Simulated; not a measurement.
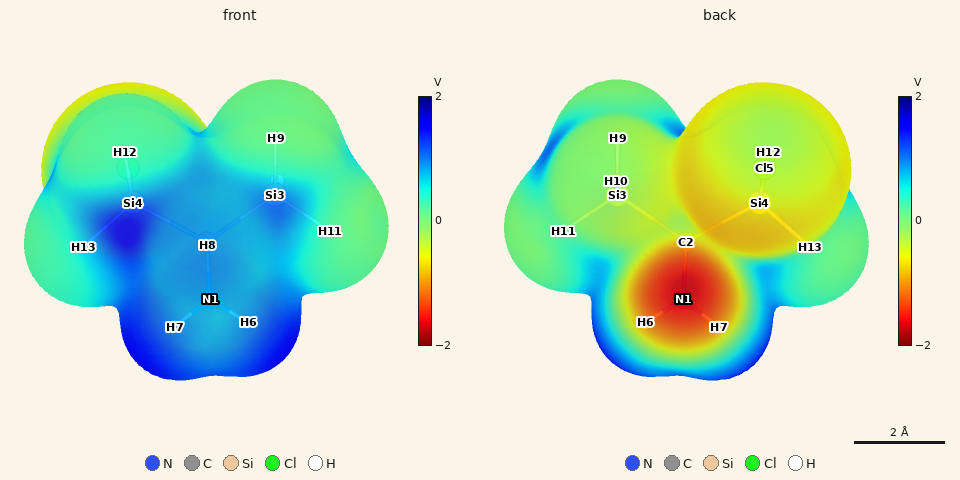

The picture shows: CH8ClNSi2. The electrostatic potential painted on the density surface at 0.002 e/bohr³, seen from the front and from behind; the colour scale runs from red (negative) to blue (positive).

These are results of an electronic-structure code, RKS B3LYP/def2-SVP, not measurements.

The calculation's input:

```
crystal:
  periodic: [false, false, false]
  atoms:
    - { symbol: "N", position_ang: [-1.051, 0.7412, -1.1144] }
    - { symbol: C, position_ang: [-0.6468, 0.1085, 0.1105] }
    - { symbol: Si, position_ang: [0.59316, 1.14196, 1.02438] }
    - { symbol: Si, position_ang: [-2.10919, -0.1261, 1.35101] }
    - { symbol: Cl, position_ang: [-3.24118, 1.52834, 1.43885] }
    - { symbol: H, position_ang: [-0.3189, 0.9587, -1.7718] }
    - { symbol: H, position_ang: [-1.7441, 0.2033, -1.6233] }
    - { symbol: H, position_ang: [-0.2237, -0.83667, -0.09358] }
    - { symbol: H, position_ang: [1.01819, 0.43647, 2.32114] }
    - { symbol: H, position_ang: [0.02913, 2.4729, 1.39364] }
    - { symbol: H, position_ang: [1.77935, 1.34583, 0.20505] }
    - { symbol: H, position_ang: [-1.64146, -0.53369, 2.69551] }
    - { symbol: H, position_ang: [-2.96658, -1.27398, 0.76023] }
basis:
  gaussian: { orbitals: def2-SVP }
hamiltonian:
  xc: b3lyp
relax:
  f_tol: 0.015
  max_steps: 40
output:
  orbitals: {}
```

Launched as:

```sh
dft run input.yaml --threads 2 --pin off --max-ram 3072MiB --backend cpu --events-out ev --progress --plain --runs-dir out
```

The fields are those of the relaxed geometry.

Q: Which sites attract a positive test charge, and which a negative one?

A: A positive charge is drawn to the negative regions and a negative charge to the positive ones. The most negative region (about −1.6 V, or −37 kcal/mol for a unit charge) lies over N1, the most positive (about +1.5 V, or +35 kcal/mol for a unit charge) over Si4, H6 and H7. N1 is a likely acceptor of a hydrogen bond.

Timing: the B3LYP/def2-SVP relaxation behind this (13 atoms in its input) took 48 s (wall time) on 2 threads of Arm Neoverse V1, with a peak memory of 0.3 GiB. The host was shared, and the program was a development build.
